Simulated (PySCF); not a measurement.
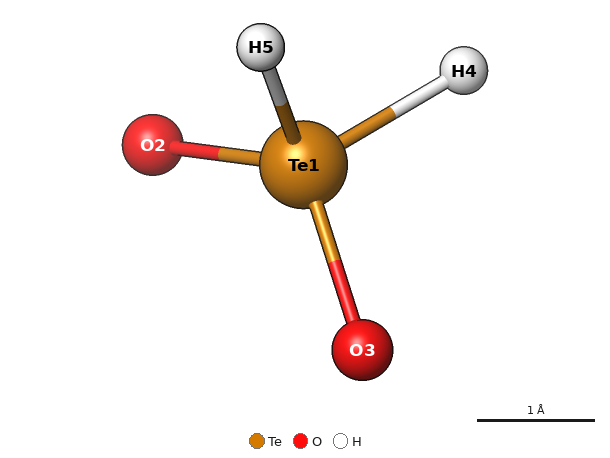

The geometry was computed by an optimisation with PBE0/def2-TZVP with core potentials.

List the bonds and their lengths.

```json
{"bond": "Te1–O2", "length (Å)": "1.780"}
{"bond": "Te1–O3", "length (Å)": "1.780"}
{"bond": "Te1–H4", "length (Å)": "1.687"}
{"bond": "Te1–H5", "length (Å)": "1.687"}
```

Run time: the run behind this (5 atoms in its input) took 33 s of wall time on 4 threads (processor not recorded).
